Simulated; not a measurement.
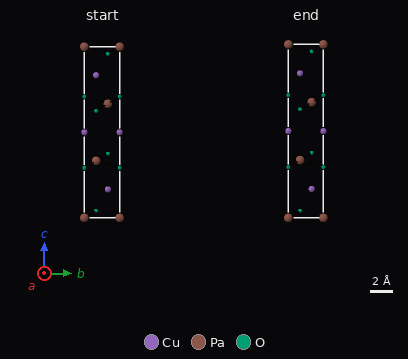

The structure of solid PaCuO$_{2}$ (built on the NaFeO2 type) before (left) and after (right) a relaxation, at one scale.

A ball-and-stick model of the conventional cell (3 times the calculation's cell), seen along the a axis. Lengths and directions refer to the drawn axes.

Case: volume × 1.020.

Method: DFT PBEsol, scalar-relativistic, plane waves, PAW.

The input:
```yaml
crystal:
  lattice:
    - [1.8611272498, 1.0745223187, 5.2021382803]
    - [-1.8611272498, 1.0745223187, 5.2021382803]
    - [0.0, -2.1490446374, 5.2021382803]
  atoms:
    - { symbol: Cu, position: [0.5, 0.5, 0.5] }
    - { symbol: Pa, position: [0.0, 0.0, 0.0], spin: 0.05 }
    - { symbol: O, position: [0.2915601876, 0.2915601876, 0.2915601876] }
    - { symbol: O, position: [0.7084398124, 0.7084398124, 0.7084398124] }
basis:
  ecutwfc: 420
  ecutrho_ratio: 4
kpoints:
  mp_grid: { grid: [10, 10, 10] }
hamiltonian:
  xc: pbesol
scf:
  occupations: { method: gaussian, width: 0.05 }
output:
  forces: true
  stress: true
  eigenvalues: true
  populations: true
magnetization:
  spin_polarized: true
relax:
  f_tol: 0.01
  max_steps: 40
  cell: { stress_tol: 0.1, fix: [volume] }
```

Launched with:
```bash
dft run input.yaml --threads 4 --pin off --max-ram 4096MiB --backend cpu --events-out ev --progress --plain --runs-dir out
```

Summarise the run.

The run was cut off at its time limit before the relaxation converged, so the last structure is only a point on the way. The energy falls by 1.7 meV per atom in 1 geometry step. The largest force component goes from 0.14 to 0.037 eV/Å. Pressure: −2.99 GPa at the start and −0.74 GPa at the end. The largest moves relative to the cell, 0.015 Å, are those of O3 and O4. O4 goes along −c. Pa and Cu stay in place. The drawn cell changes at constant volume: a = b 3.722 → 3.697 Å (−0.7 %), c 15.606 → 15.818 Å (+1.4 %). Among the contacts that change: Pa2–O3 2.246 → 2.230 Å. The space group stays R-3m (No. 166). The program noted that the starting moments weren't kept.

Timing: the PBEsol fixed-volume relaxation behind this (4 atoms in its input) was stopped at its time limit after 31 s of wall time on 4 threads of Arm Neoverse N1, with a peak memory of 0.68 GiB. The host was shared, so the time is rough. The program was a development build.
